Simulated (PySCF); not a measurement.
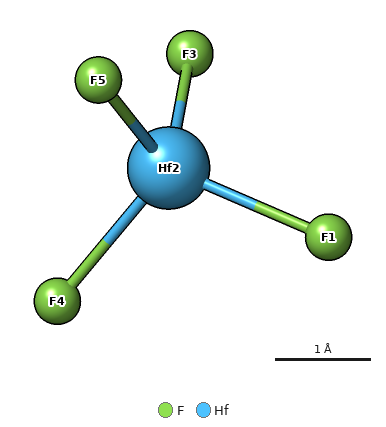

Fig. 1: The structure (ball-and-stick view, seen at a tilt; atoms are numbered from 1 in the order of the input). Sticks mark near contacts. Bond lengths as drawn: F–Hf 1.90 Å.

# HfF$_{4}$: single-point calculation

The run: single-point calculation of HfF$_{4}$, SMILES [F][Hf]([F])([F])[F]. Method and program: B2PLYP/def2-TZVPP, RKS, core potentials def2-svp (PySCF 2.14.0).

The geometry was optimised with PBE0-D4/def2-TZVP.

The input (calc.py)
```python
# [F][Hf]([F])([F])[F]
from pyscf import gto, dft, mp

system = gto.M(
    atom='''
F       -0.917377      -0.145514       1.632092
Hf       0.006872      -0.009467      -0.018901
F        1.632800      -0.980298       0.087420
F       -1.070574      -0.725423      -1.406597
F        0.382397       1.812702      -0.389253
''',
    verbose=3,
    max_memory=1860,
    charge=0,
    basis='def2-tzvpp',
    spin=0,
    ecp={'Hf': 'def2-svp'},
)

mf = dft.RKS(system, xc='0.53*HF + 0.47*B88, 0.73*LYP')
mf.conv_tol = 1e-10
mf.grids.level = 5
mf.kernel()
if not mf.converged:
    mf = mf.newton().run(mf.mo_coeff, mf.mo_occ)

pt = mp.MP2(mf, frozen=4).run()
e_final = mf.e_tot + 0.27 * pt.e_corr
print('PT2 part  %.8f' % (0.27 * pt.e_corr))
print(f'total energy: {e_final:.8f} hartree')
```

Run as:
```bash
OMP_NUM_THREADS=1 python calc.py
```

What the program printed
```
converged SCF energy = -447.204324394986
E(RMP2) = -448.782377186564  E_corr = -1.57805279157876
E(SCS-RMP2) = -448.715050748561  E_corr = -1.51072635357508
PT2 part  -0.42607425
total energy: -447.63039865 hartree
```

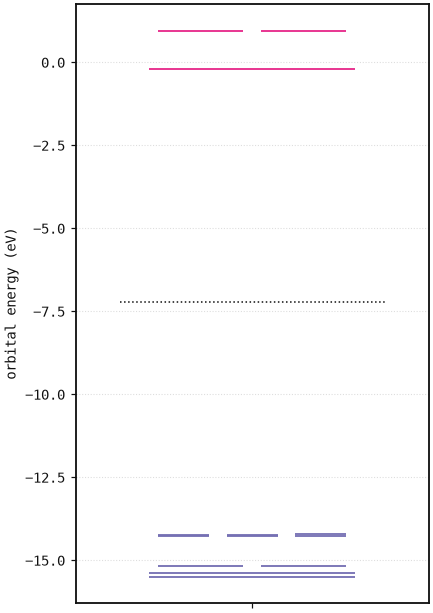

Fig. 2: Orbital energies near the frontier; the dotted line parts filled from empty levels, and levels within 0.02 eV of each other stand side by side. Highest filled −14.22 eV, lowest empty −0.21 eV, 14.01 eV apart.

Key numbers

- outcome: converged
- total energy: −447.630399 hartree
- SCF energy: −447.204324 hartree
- basis functions: 180
- HOMO: −14.22 eV
- LUMO: −0.21 eV
- dipole moment: 0.00 D
- hardware: 1 thread of Intel Xeon @ 2.70GHz, 189 GiB of memory available, shared host
- wall time: 46 s
- peak memory: 1.6 GiB
